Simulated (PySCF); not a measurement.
# [AlF4]− (fluoroaluminate) at MP2/ANO-RCC-VDZ (sfX2C)

What is the vertical ionisation energy of [AlF4]− (fluoroaluminate) at MP2/ANO-RCC-VDZ (sfX2C)? Input form: a Python script.

The calculation is run with PySCF 2.14.0.

### 1 The structure to begin with

[AlF4]−: 5 atoms, total charge -1, spin state singlet. SMILES: `[F][Al-]([F])([F])[F]`. The shape is that of a PBE0-D4/def2-TZVPD optimisation.

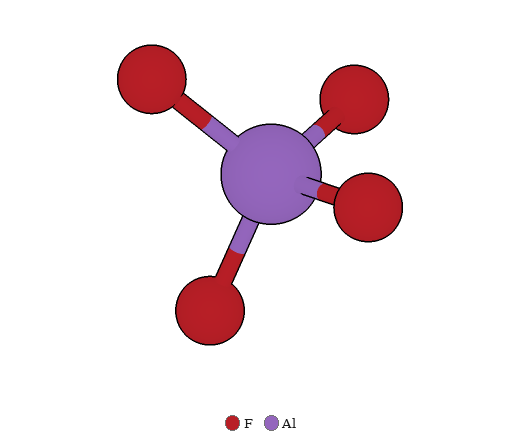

The structure, seen from a chosen angle (fluorine red, aluminium purple).

### 2 The energy at MP2/ANO-RCC-VDZ (sfX2C)

run.py

```python
from pyscf import gto, scf, mp

mol = gto.Mole()
mol.atom = '''
F     -0.101500    -0.294000     1.660000
Al     0.000000     0.000000     0.000000
F     -1.343000     0.895800    -0.496200
F      0.034500    -1.469900    -0.831000
F      1.409900     0.868100    -0.332800
'''
mol.max_memory = 1860
mol.verbose = 3
mol.charge = -1
mol.basis = 'ano-rcc-vdz'
mol.build()

calc0 = scf.RHF(mol)
calc0 = calc0.sfx2c1e()
calc0.conv_tol = 1e-10
calc0.kernel()
if not calc0.converged:
    calc0 = calc0.newton().run(calc0.mo_coeff, calc0.mo_occ)

pt = mp.MP2(calc0, frozen=9).run()
etot = pt.e_tot
print('Final energy', etot)
```

Launch:

```sh
OMP_NUM_THREADS=1 python run.py
```

What it wrote:

```text
converged SCF energy = -640.898179979228
E(RMP2) = -641.418538362643  E_corr = -0.520358383415005
E(SCS-RMP2) = -641.393900578822  E_corr = -0.495720599593279
Final energy -641.4185383626434
```

It took 3.3 s on 1 thread of Arm Neoverse V1, shared host; peak memory 0.15 GiB.

### 3 Doublet neutral AlF4

geometry.xyz

```xyz
5

F     -0.101500    -0.294000     1.660000
Al     0.000000     0.000000     0.000000
F     -1.343000     0.895800    -0.496200
F      0.034500    -1.469900    -0.831000
F      1.409900     0.868100    -0.332800
```

job.py

```python
from pyscf import gto, scf, mp

system = gto.M(
    atom='geometry.xyz',
    spin=1,
    charge=0,
    basis='ano-rcc-vdz',
    max_memory=1860,
    verbose=3,
)

hf = scf.UHF(system)
hf = hf.sfx2c1e()
hf.conv_tol = 1e-10
hf.kernel()
if not hf.converged:
    hf = hf.newton().run(hf.mo_coeff, hf.mo_occ)

pt = mp.MP2(hf, frozen=9).run()
etot = pt.e_tot
print('E(%s) = %.9f' % ('MP2', etot))
```

Launch:

```sh
OMP_NUM_THREADS=1 python job.py
```

What it wrote:

```text
converged SCF energy = -640.526696572151  <S^2> = 0.80932171  2S+1 = 2.0584671
E(UMP2) = -641.067888454721  E_corr = -0.541191882570352
E(SCS-UMP2) = -641.034946283634  E_corr = -0.508249711483183
E(MP2) = -641.067888455
```

Run time: 3.9 s. Hardware: 1 thread of Arm Neoverse V1, shared host; peak memory 0.15 GiB.

### 4 Summary of results

At MP2/ANO-RCC-VDZ (sfX2C), 9 core orbitals frozen:

```
                                                                        quantity          value
                                                   singlet [AlF4]−: total energy  -641.41854 Eh
                            singlet [AlF4]−: HOMO energy (Hartree–Fock orbitals)      -11.71 eV
                            singlet [AlF4]−: LUMO energy (Hartree–Fock orbitals)        8.70 eV
          singlet [AlF4]−: HOMO–LUMO gap (to an unbound level, set by the basis)       20.41 eV
                    singlet [AlF4]−: correlation energy (9 core orbitals frozen)     -520.4 mEh
                                              doublet neutral AlF4: total energy  -641.06789 Eh
                      doublet neutral AlF4: dipole moment (Hartree–Fock density)         2.30 D
doublet neutral AlF4: HOMO energy (Hartree–Fock orbitals) (highest over α and β)      -14.92 eV
 doublet neutral AlF4: LUMO energy (Hartree–Fock orbitals) (lowest over α and β)       -8.62 eV
               doublet neutral AlF4: correlation energy (9 core orbitals frozen)     -541.2 mEh
                         doublet neutral AlF4: ⟨S²⟩ of the reference determinant          0.809
                             vertical detachment energy (to the doublet neutral)       9.542 eV
```

What this shows: Removing an electron at fixed nuclei costs 9.54 eV (921 kJ/mol). Mulliken charges (doublet neutral AlF4) of the mean-field density run from -0.75 on F5 to +2.18 on Al2.
